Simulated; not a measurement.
# WO₂ and WS₂ side by side

WO₂ and WS₂ in single layers of one structure, both calculated with the PBEsol functional. They differ in one element alone, O and S, which stand in one column of the periodic table. Each panel has its zero at its own valence-band top.

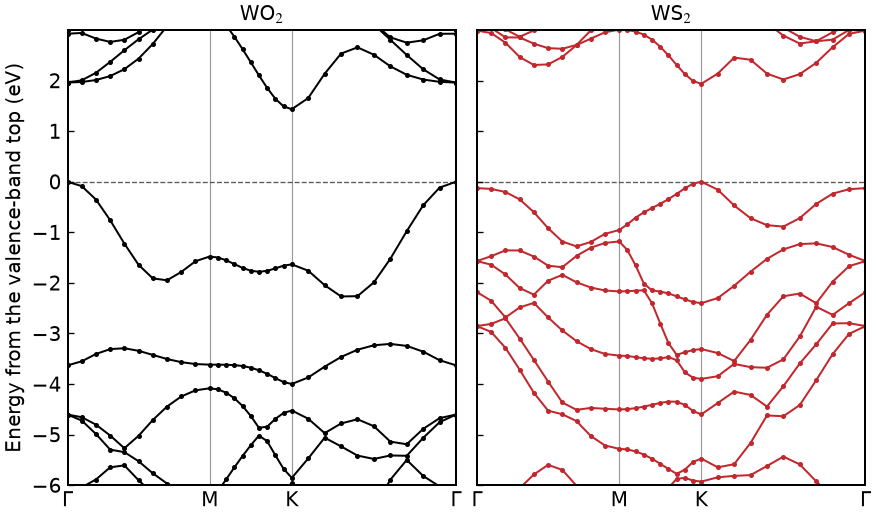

| compound | a (Å) | gap on the path (eV) | kind | valence top | conduction bottom |
| --- | --- | --- | --- | --- | --- |
| WO₂ | 2.81 | 1.43 | indirect | Γ | K |
| WS₂ | 3.15 | 1.94 | direct | K | K |

From WO₂ to WS₂ the gap rises, from 1.43 to 1.94 eV. WO₂ is indirect and WS₂ is direct. Spin–orbit coupling is left out, which matters most for the heaviest of them.

Run times and hardware (SCF and bands, PBEsol, 3 atoms, k-mesh 9×9×1, cutoff 420 eV), on shared hosts:

| formula | hardware | wall time |
| --- | --- | --- |
| WO2 | 4 threads of Arm Neoverse N1 | 5.5 s |
| WS2 | 1 × NVIDIA H100 80GB HBM3 (shared by up to 6 runs) with 3 threads of AMD EPYC 7R13 (Zen 3) | 4.9 s |
